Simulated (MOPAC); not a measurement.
# CHFGaN: frequency calculation

- system: CHFGaN
- method: AM1, closed shell (MOPAC 23.2.5)

The geometry was optimised with AM1.

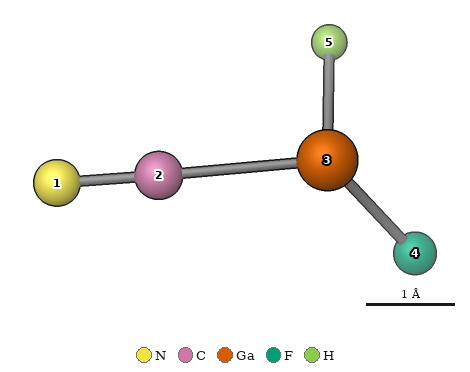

Figure 1. The structure (ball-and-stick view, seen at a tilt; atoms are numbered from 1 in the order of the input). Sticks mark near contacts. Bond lengths as drawn: C–Ga 1.94 Å, C–N 1.17 Å, F–Ga 1.73 Å and Ga–H 1.62 Å.

**Input (chfgan.mop)**
```
AM1 SINGLET FORCE THERMO(200,600,200) THREADS=1 AUX(PRECISION=6)
CHFGaN, AM1

N      1.203681 +1    -1.477030 +1     1.469822 +1
C      0.675891 +1    -0.806717 +1     0.676063 +1
Ga    -0.148386 +1     0.319981 +1    -0.671104 +1
F     -1.868098 +1     0.195637 +1    -0.843665 +1
H     -0.027847 +1     1.617909 +1     0.294234 +1
```

Machine: 1 thread of Arm Neoverse V1, 24 GiB of memory available, shared host.

Launched with:
```bash
mopac chfgan.mop
```

**The program's output**
```
MOPAC v23.2.5
AM1 CALCULATION RESULTS

 *  AM1        - The AM1 Hamiltonian to be used
 *  SINGLET    - SPIN STATE DEFINED AS A SINGLET
 *  FORCE      - FORCE CALCULATION SPECIFIED
 *  THREADS=1  - MULTI-THREADING NOT USED
 *  AUX        - OUTPUT AUXILIARY INFORMATION
 *  THERMO     - THERMODYNAMIC QUANTITIES TO BE CALCULATED
AM1 SINGLET FORCE THERMO(200,600,200) THREADS=1 AUX(PRECISION=6)
 CHFGaN, AM1

   ATOM   CHEMICAL          X               Y               Z
  NUMBER   SYMBOL      (ANGSTROMS)     (ANGSTROMS)     (ANGSTROMS)

     1       N          1.20368100  *  -1.47703000  *   1.46982200  *
     2       C          0.67589100  *  -0.80671700  *   0.67606300  *
     3      Ga         -0.14838600  *   0.31998100  *  -0.67110400  *
     4       F         -1.86809800  *   0.19563700  *  -0.84366500  *
     5       H         -0.02784700  *   1.61790900  *   0.29423400  *

          CARTESIAN COORDINATES

    NO.       ATOM           X           Y           Z

     1         N          1.2037     -1.4770      1.4698
     2         C          0.6759     -0.8067      0.6761
     3        Ga         -0.1484      0.3200     -0.6711
     4         F         -1.8681      0.1956     -0.8437
     5         H         -0.0278      1.6179      0.2942

           Empirical Formula: C H N Ga F  =     5 atoms

      MOLECULAR POINT GROUP   :   C1

 SINGLET STATE CALCULATION

      RHF CALCULATION, NO. OF DOUBLY OCCUPIED LEVELS = 10

          HEAT OF FORMATION =      10.130333 KCALS/MOLE

          CARTESIAN COORDINATE DERIVATIVES

   NUMBER  ATOM         X            Y            Z

     1       N      0.038833    -0.000828    -0.048971
     2       C     -0.033656     0.003486     0.069966
     3      Ga     -0.000699    -0.004862    -0.004454
     4       F      0.000336     0.005521    -0.007934
     5       H     -0.004813    -0.003318    -0.008607

 DIPOLE           X         Y         Z       TOTAL
 POINT-CHG.     2.247     2.803    -1.904     4.066
 HYBRID         0.351     0.240     0.165     0.456
 SUM            2.598     3.043    -1.739     4.363

          GRADIENT NORM =   0.10096

          MOLECULAR WEIGHT =  115.76

          ROTATIONAL CONSTANTS IN CM(-1)

          A =    0.54004905   B =    0.09325162   C =    0.08139716

           PRINCIPAL MOMENTS OF INERTIA IN UNITS OF 10**(-40)*GRAM-CM**2

          A =       51.8337   B =      300.1851   C =      343.9033

          ORIENTATION OF MOLECULE IN FORCE CALCULATION

    NO.       ATOM         X         Y         Z

     1          N      -2.6632    0.1941   -0.0534
     2          C      -1.4979    0.1941   -0.0534
     3         Ga       0.4411    0.2552   -0.0534
     4          F       1.2660   -1.2122    0.3578
     5          H       0.4756    0.1853   -1.6736

    FIRST DERIVATIVES WILL BE USED IN THE CALCULATION OF SECOND DERIVATIVES

          ESTIMATED TIME TO COMPLETE CALCULATION =        0.00 SECONDS

    FOR POINT-GROUP C1   THERE ARE   1 UNIQUE SYMMETRY FUNCTIONS.

 STEP:   1 TIME =     0.01 SECS, INTEGRAL =      0.01 TIME LEFT: 172799.99
 STEP:   2 TIME =     0.00 SECS, INTEGRAL =      0.01 TIME LEFT: 172799.99
 STEP:   3 TIME =     0.00 SECS, INTEGRAL =      0.01 TIME LEFT: 172799.99
 STEP:   4 TIME =     0.01 SECS, INTEGRAL =      0.02 TIME LEFT: 172799.98
 STEP:   5 TIME =     0.00 SECS, INTEGRAL =      0.02 TIME LEFT: 172799.98
 STEP:   6 TIME =     0.00 SECS, INTEGRAL =      0.02 TIME LEFT: 172799.98
 STEP:   7 TIME =     0.01 SECS, INTEGRAL =      0.02 TIME LEFT: 172799.98
 STEP:   8 TIME =     0.00 SECS, INTEGRAL =      0.02 TIME LEFT: 172799.98
 STEP:   9 TIME =     0.00 SECS, INTEGRAL =      0.02 TIME LEFT: 172799.98
 STEP:  10 TIME =     0.00 SECS, INTEGRAL =      0.02 TIME LEFT: 172799.98
 STEP:  11 TIME =     0.01 SECS, INTEGRAL =      0.03 TIME LEFT: 172799.97
 STEP:  12 TIME =     0.00 SECS, INTEGRAL =      0.03 TIME LEFT: 172799.97
 STEP:  13 TIME =     0.00 SECS, INTEGRAL =      0.03 TIME LEFT: 172799.97
 STEP:  14 TIME =     0.01 SECS, INTEGRAL =      0.04 TIME LEFT: 172799.96
 STEP:  15 TIME =     0.00 SECS, INTEGRAL =      0.04 TIME LEFT: 172799.96

(To convert to Hartree/Bohr^2, multiply by (10^(-21) x N x a0^2)/(4.184 x 627.51) =  0.0642)

           FORCE MATRIX IN MILLIDYNES/ANGSTROM

                  N  1       C  2      Ga  3       F  4       H  5
 ------------------------------------------------------------------
     N    1  22.570979
     C    2  22.129510  23.381087
    Ga    3   0.518052   1.139467   3.895248
     F    4   0.072070   0.249160   2.629000   2.846738
     H    5   0.038032   0.175576   1.258120   0.233430   1.414725

          HEAT OF FORMATION =      10.130333 KCALS/MOLE

          ZERO POINT ENERGY       9.525 KCAL/MOL

           NORMAL COORDINATE ANALYSIS (Total motion = 1 Angstrom)

   Root No.       1         2         3         4         5         6         7         8

                 1 A       2 A       3 A       4 A       5 A       6 A       7 A       8 A

                 102.5     278.8     314.0     369.2     449.4     560.4     609.6    1544.1

           1   -0.0506   -0.0137    0.0596    0.2472   -0.0608   -0.0077    0.0059   -0.0011
           2    0.2961   -0.0315   -0.1800    0.0380    0.0034    0.0041    0.0022    0.0001
           3   -0.0798   -0.1480    0.0231   -0.0424   -0.0338    0.0155    0.0050    0.0008
           4   -0.0485   -0.0138    0.0611    0.2409   -0.0578   -0.0075    0.0048   -0.0014
           5    0.0000    0.0602    0.3994   -0.1048   -0.0143   -0.0225   -0.0056   -0.0004
           6   -0.0071    0.2279   -0.0399    0.1096    0.1146   -0.0642   -0.0264   -0.0047
           7   -0.0821    0.0092   -0.0312   -0.0723    0.0237    0.0406   -0.0060    0.0006
           8   -0.1050    0.0039   -0.0479   -0.0087   -0.0174   -0.0444    0.0146    0.0010
           9    0.0276   -0.0045    0.0008   -0.0105   -0.0192    0.0183   -0.0122   -0.0125
          10    0.3728    0.0100    0.0254   -0.0737   -0.0269   -0.1047    0.0458    0.0009
          11    0.1637   -0.0115    0.0418    0.0551    0.0389    0.1674   -0.0830   -0.0018
          12   -0.0396   -0.0178    0.0043   -0.0006    0.0218   -0.0382    0.0585   -0.0035
          13   -0.0641   -0.4706    0.1260    0.0874    0.3980   -0.6368   -0.5863   -0.0285
          14    0.0634   -0.3345    0.2680    0.2819    0.5924    0.1291    0.5919   -0.0285
          15    0.0297   -0.0154    0.0197    0.0226    0.0202    0.0034   -0.0125    0.9763

   Root No.       9

                 9 A

                2434.7

           1   -0.4493
           2    0.0004
           3    0.0001
           4    0.5351
           5   -0.0027
           6   -0.0005
           7   -0.0014
           8    0.0008
           9    0.0000
          10   -0.0012
          11   -0.0012
          12    0.0000
          13   -0.0110
          14   -0.0051
          15    0.0015

           MASS-WEIGHTED COORDINATE ANALYSIS (NORMAL COORDINATES)

   Root No.       1         2         3         4         5         6         7         8

                 1 A       2 A       3 A       4 A       5 A       6 A       7 A       8 A

                 102.5     278.8     314.0     369.2     449.4     560.4     609.6    1544.1

           1   -0.0783   -0.0441    0.1320    0.5850   -0.2372   -0.0233    0.0224   -0.0042
           2    0.4577   -0.1016   -0.3988    0.0899    0.0132    0.0123    0.0082    0.0003
           3   -0.1234   -0.4770    0.0512   -0.1003   -0.1318    0.0470    0.0189    0.0029
           4   -0.0694   -0.0412    0.1254    0.5278   -0.2088   -0.0209    0.0169   -0.0049
           5    0.0000    0.1797    0.8194   -0.2296   -0.0516   -0.0630   -0.0198   -0.0015
           6   -0.0102    0.6804   -0.0819    0.2402    0.4143   -0.1798   -0.0928   -0.0164
           7   -0.2832    0.0662   -0.1544   -0.3819    0.2067    0.2739   -0.0509    0.0052
           8   -0.3621    0.0282   -0.2367   -0.0457   -0.1514   -0.2998    0.1236    0.0081
           9    0.0952   -0.0321    0.0038   -0.0557   -0.1670    0.1234   -0.1034   -0.1057
          10    0.6711    0.0375    0.0654   -0.2032   -0.1223   -0.3690    0.2022    0.0042
          11    0.2947   -0.0430    0.1077    0.1517    0.1770    0.5899   -0.3668   -0.0079
          12   -0.0713   -0.0668    0.0111   -0.0015    0.0989   -0.1344    0.2585   -0.0156
          13   -0.0266   -0.4069    0.0749    0.0555    0.4166   -0.5168   -0.5966   -0.0290
          14    0.0263   -0.2892    0.1593    0.1789    0.6202    0.1048    0.6024   -0.0290
          15    0.0123   -0.0133    0.0117    0.0143    0.0212    0.0028   -0.0127    0.9932

   Root No.       9

                 9 A

                2434.7

           1   -0.6717
           2    0.0007
           3    0.0001
           4    0.7408
           5   -0.0038
           6   -0.0007
           7   -0.0048
           8    0.0026
           9    0.0001
          10   -0.0020
          11   -0.0021
          12    0.0001
          13   -0.0044
          14   -0.0021
          15    0.0006

          DESCRIPTION OF VIBRATIONS

 VIBRATION          1    1A          ATOM PAIR     ENERGY CONTRIBUTION    RADIAL
 FREQUENCY           102.52         C 2 -- Ga3         +46.7% (138.3%)     27.0%
 TRANSITION DIPOLE   1.1933         Ga3 -- F 4         +27.6% (106.5%)      1.5%
 TRAVEL (Ang.)       0.2601         N 1 -- C 2         +12.9% ( 72.6%)      0.0%
 REDUCED MASS        9.7214         Ga3 -- H 5         +12.8% ( 72.6%)      2.3%
 EFFECTIVE MASS     38.5657
 FORCE CONSTANT      0.0602

 VIBRATION          2    2A          ATOM PAIR     ENERGY CONTRIBUTION    RADIAL
 FREQUENCY           278.84         N 1 -- C 2         +45.7% (101.6%)      0.0%
 TRANSITION DIPOLE   0.3868         C 2 -- Ga3         +29.3% ( 81.4%)      1.9%
 TRAVEL (Ang.)       0.2510         Ga3 -- H 5         +24.6% ( 74.5%)      0.1%
 REDUCED MASS        3.8374         Ga3 -- F 4          +0.3% (  8.5%)     20.7%
 EFFECTIVE MASS     11.9258
 FORCE CONSTANT      0.1758

 VIBRATION          3    3A          ATOM PAIR     ENERGY CONTRIBUTION    RADIAL
 FREQUENCY           313.97         C 2 -- Ga3         +53.9% (105.9%)      8.1%
 TRANSITION DIPOLE   0.9215         N 1 -- C 2         +40.3% ( 91.6%)      0.0%
 TRAVEL (Ang.)       0.1793         Ga3 -- H 5          +3.6% ( 27.5%)      0.2%
 REDUCED MASS        6.6832         Ga3 -- F 4          +2.1% ( 21.0%)     20.6%
 EFFECTIVE MASS     15.5787
 FORCE CONSTANT      0.3882

 VIBRATION          4    4A          ATOM PAIR     ENERGY CONTRIBUTION    RADIAL
 FREQUENCY           369.25         C 2 -- Ga3         +89.9% (266.0%)     86.0%
 TRANSITION DIPOLE   0.7066         N 1 -- C 2          +7.7% ( 78.0%)      1.5%
 TRAVEL (Ang.)       0.1855         Ga3 -- H 5          +1.4% ( 33.1%)      2.0%
 REDUCED MASS        5.3069         Ga3 -- F 4          +1.0% ( 27.9%)      6.5%
 EFFECTIVE MASS     19.6410
 FORCE CONSTANT      0.4263

 VIBRATION          5    5A          ATOM PAIR     ENERGY CONTRIBUTION    RADIAL
 FREQUENCY           449.41         C 2 -- Ga3         +52.1% ( 92.8%)     32.6%
 TRANSITION DIPOLE   0.6844         Ga3 -- H 5         +31.2% ( 71.7%)      7.0%
 TRAVEL (Ang.)       0.3033         N 1 -- C 2         +10.1% ( 40.8%)      0.3%
 REDUCED MASS        1.6314         Ga3 -- F 4          +6.6% ( 33.1%)     48.2%
 EFFECTIVE MASS      9.2377
 FORCE CONSTANT      0.1941

 VIBRATION          6    6A          ATOM PAIR     ENERGY CONTRIBUTION    RADIAL
 FREQUENCY           560.35         Ga3 -- F 4         +61.9% ( 82.6%)     98.8%
 TRANSITION DIPOLE   0.6575         Ga3 -- H 5         +30.7% ( 58.2%)      0.9%
 TRAVEL (Ang.)       0.1298         C 2 -- Ga3          +6.2% ( 26.2%)     35.1%
 REDUCED MASS        7.1478         N 1 -- C 2          +1.2% ( 11.4%)      0.0%
 EFFECTIVE MASS     20.3236
 FORCE CONSTANT      1.3224

 VIBRATION          7    7A          ATOM PAIR     ENERGY CONTRIBUTION    RADIAL
 FREQUENCY           609.61         Ga3 -- H 5         +74.6% ( 80.7%)      2.8%
 TRANSITION DIPOLE   0.5989         Ga3 -- F 4         +23.9% ( 45.6%)     88.7%
 TRAVEL (Ang.)       0.2555         C 2 -- Ga3          +1.1% (  9.9%)     15.8%
 REDUCED MASS        1.6938         N 1 -- C 2          +0.4% (  5.5%)      0.2%
 EFFECTIVE MASS      6.3329
 FORCE CONSTANT      0.3709

 VIBRATION          8    8A          ATOM PAIR     ENERGY CONTRIBUTION    RADIAL
 FREQUENCY          1544.10         Ga3 -- H 5        +100.0% ( 99.9%)     99.4%
 TRANSITION DIPOLE   1.4006
 TRAVEL (Ang.)       0.2097
 REDUCED MASS        0.9929
 EFFECTIVE MASS      1.1888
 FORCE CONSTANT      1.3948

 VIBRATION          9    9A          ATOM PAIR     ENERGY CONTRIBUTION    RADIAL
 FREQUENCY          2434.68         N 1 -- C 2         +76.6% (100.0%)    100.0%
 TRANSITION DIPOLE   0.5627         C 2 -- Ga3         +23.4% ( 55.3%)     99.8%
 TRAVEL (Ang.)       0.0654
 REDUCED MASS        6.4682
 EFFECTIVE MASS     12.8935
 FORCE CONSTANT     22.5899

      SYMMETRY NUMBER FOR POINT-GROUP C1  =  1

          SYSTEM IS A GROUND STATE

 CHFGaN, AM1

          MOLECULE IS NOT LINEAR

          THERE ARE  9 GENUINE VIBRATIONS IN THIS SYSTEM
          THIS THERMODYNAMICS CALCULATION IS LIMITED TO
          MOLECULES WHICH HAVE NO INTERNAL ROTATIONS

                    CALCULATED THERMODYNAMIC PROPERTIES
                                          *
   TEMP. (K)   PARTITION FUNCTION   H.O.F.    ENTHALPY  HEAT CAPACITY ENTROPY
                                   KCAL/MOL   CAL/MOLE    CAL/K/MOL  CAL/K/MOL

 298.00  VIB.     0.6815D+01                  1584.1262    10.3964     9.1297
         ROT.     0.8252D+05                   888.2803     2.9808    25.4775
         INT.     0.5624D+06                  2472.4065    13.3772    34.6072
         TRA.     0.1204D+28                  1480.4672     4.9680    40.1520
         TOT.                       10.130    3952.8737    18.3452    74.7592

 200.00  VIB.     0.2855D+01                   680.8901     7.7693     5.4890
         ROT.     0.4537D+05                   596.1613     2.9808    24.2889
         INT.     0.1295D+06                  1277.0513    10.7501    29.7779
         TRA.     0.6620D+27                   993.6021     4.9680    38.1708
         TOT.                        8.448    2270.6535    15.7181    67.9487

 400.00  VIB.     0.1675D+02                  2730.3944    11.9533    12.4266
         ROT.     0.1283D+06                  1192.3226     2.9808    26.3550
         INT.     0.2149D+07                  3922.7169    14.9341    38.7816
         TRA.     0.1873D+28                  1987.2043     4.9680    41.6144
         TOT.                       12.087    5909.9212    19.9021    80.3960

 600.00  VIB.     0.8313D+02                  5316.6730    13.7420    17.6454
         ROT.     0.2358D+06                  1788.4838     2.9808    27.5636
         INT.     0.1960D+08                  7105.1568    16.7229    45.2091
         TRA.     0.3440D+28                  2980.8064     4.9680    43.6288
         TOT.                       16.263   10085.9632    21.6909    88.8379

   *: NOTE: HEATS OF FORMATION ARE RELATIVE TO THE
            ELEMENTS IN THEIR STANDARD STATE AT 298K
              (=  Standard Enthalpy of Formation).

            Hvib:  Zero-point energy is not included.
                   frequencies of less than zero cm-1 are not included.
            Hrot = (3/2)RT
            Htra = (3/2)RT + pV = (5/2)RT

            Heat capacity is Cp, not Cv

           FORCE CONSTANT IN CARTESIAN COORDINATES (Millidynes/A)

    ATOM   CHEMICAL       X               Y               Z
   NUMBER   SYMBOL  FORCE CONSTANT  FORCE CONSTANT  FORCE CONSTANT

      1       N       22.569669        0.164943        0.194276
      2       C       23.363570        0.550844        0.660445
      3      Ga        2.330774        1.886084        1.704793
      4       F        0.805102        1.915049        0.371734
      5       H        0.158771        0.137979        1.396751

 *                    *
 * JOB ENDED NORMALLY *
 *                    *

 TOTAL JOB TIME:             0.05 SECONDS

 == MOPAC DONE ==
```

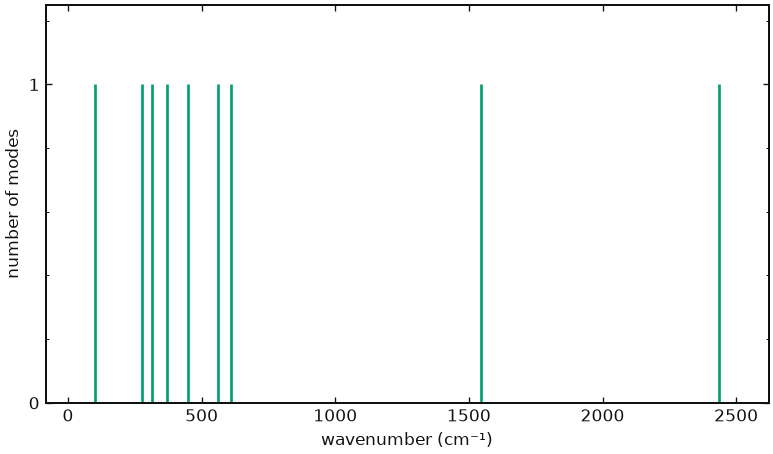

Figure 2. Harmonic vibrational wavenumbers from the force constants; neighbouring modes closer than 11 cm⁻¹ are counted in one stick. 9 modes from 103 to 2435 cm⁻¹, none imaginary.

**Results in brief**

```json
{"quantity": "outcome", "value": "converged"}
{"quantity": "heat of formation", "value": "10.13 kcal/mol"}
{"quantity": "basis functions", "value": "17"}
{"quantity": "zero-point energy", "value": "0.015179 hartree"}
{"quantity": "wavenumbers, lowest and highest", "value": "103 and 2435 cm⁻¹"}
{"quantity": "peak memory", "value": "0.082 GiB"}
```

**Remarks**

MOPAC's energies along a path are heats of formation.
